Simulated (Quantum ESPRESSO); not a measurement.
# Infrared lines of PbF₂

PbF₂, trigonal, space group P3̄m1 (No. 164); a = 3.983 Å and c = 5.080 Å. Zone-centre modes computed with PBE in Quantum ESPRESSO (a plane-wave cutoff of 816 eV and 6 × 6 × 4 k-points), at the computed lattice constants. Each line is drawn with a width of 12 cm⁻¹, chosen for the plot; the lines are those of transverse modes, and the longitudinal ones of polar modes lie higher.

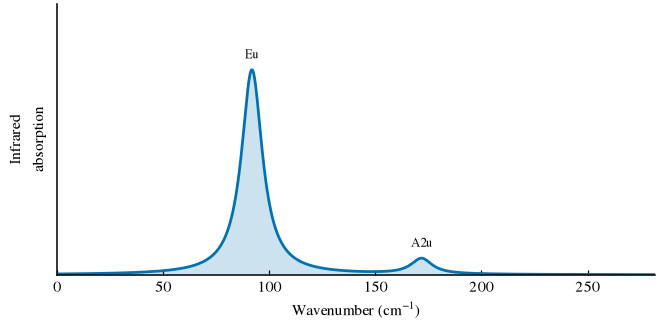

The primitive cell has three atoms, so there are 6 optical modes at the zone centre; they fall on four frequencies. The strongest infrared line is the Eu one at 91.9 cm⁻¹.

This is a hypothetical crystal: its structure was drawn up for calculations, not measured.

Measured cost of this study's runs, whether or not they are used above (PBE, PbF2, 3 atoms, k-mesh 6×6×4, cutoff 60 Ry), on shared hosts:

| program | run | hardware | wall time |
| --- | --- | --- | --- |
| Quantum ESPRESSO's pw.x | SCF | 4 MPI ranks of Arm Neoverse V1 | 18 s |
| Quantum ESPRESSO's ph.x | phonons by linear response | 4 MPI ranks of Arm Neoverse V1 | 5.4 min |
| Quantum ESPRESSO's dynmat.x | zone-centre modes, IR and Raman | 1 thread of Arm Neoverse V1 | 0.45 s |

Each time is that of one step. Some steps read the files of earlier runs, which need not all be listed here.

[This study's Quantum ESPRESSO runs used version 7.5.]
